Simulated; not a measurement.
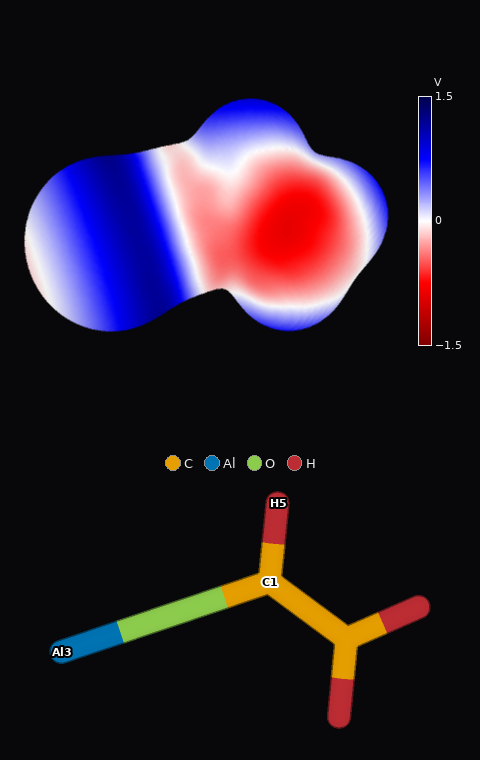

The picture shows: C2H3AlO (SMILES C=C[O][Al]). The molecular electrostatic potential painted on the density surface at 0.002 e/bohr³, seen across its widest extent; the colour scale runs from red (negative) to blue (positive). The bare structure is drawn below in the same view.

Geometry: r2SCAN-D4/def2-SVP.

Level of theory: isolated molecule in a Gaussian basis; Kohn-Sham density functional theory, functional PBE0.

Input file:

```
crystal:
  periodic: [false, false, false]
  atoms:
    - {symbol: C, position_ang: [-0.120339, 1.607859, -0.814885]}
    - {symbol: C, position_ang: [1.218264, 1.548079, -0.835699]}
    - {symbol: Al, position_ang: [-1.901644, 0.110042, 1.162215]}
    - {symbol: O, position_ang: [-0.900968, 0.950534, 0.052729]}
    - {symbol: H, position_ang: [-0.673807, 2.224987, -1.538437]}
    - {symbol: H, position_ang: [1.772448, 0.936216, -0.118685]}
    - {symbol: H, position_ang: [1.773112, 2.119884, -1.581609]}
basis:
  gaussian:
    orbitals: def2-TZVPD
hamiltonian:
  xc: pbe0
output: {forces: true, orbitals: {seedname: orbitals}}
```

Command:

```sh
dft run input.yaml --threads 1 --pin off --max-ram 2610MiB --events-out events.jsonl --progress --plain --runs-dir runs
```

Q: Where is the surface potential most negative and most positive?

A: The most negative region (about −0.9 V, or −21 kcal/mol for a unit charge) lies over the π face of C1 and C2, the most positive (about +1.2 V, or +28 kcal/mol for a unit charge) over Al3.

Q: How polar is the molecule by this calculation?

A: Its dipole moment is 0.48 D.

Time and hardware: the run behind this (7 atoms in its input) took 5.1 s on one thread of Intel Xeon Platinum 8488C (Sapphire Rapids). The host was shared with other jobs. The program was a development build.
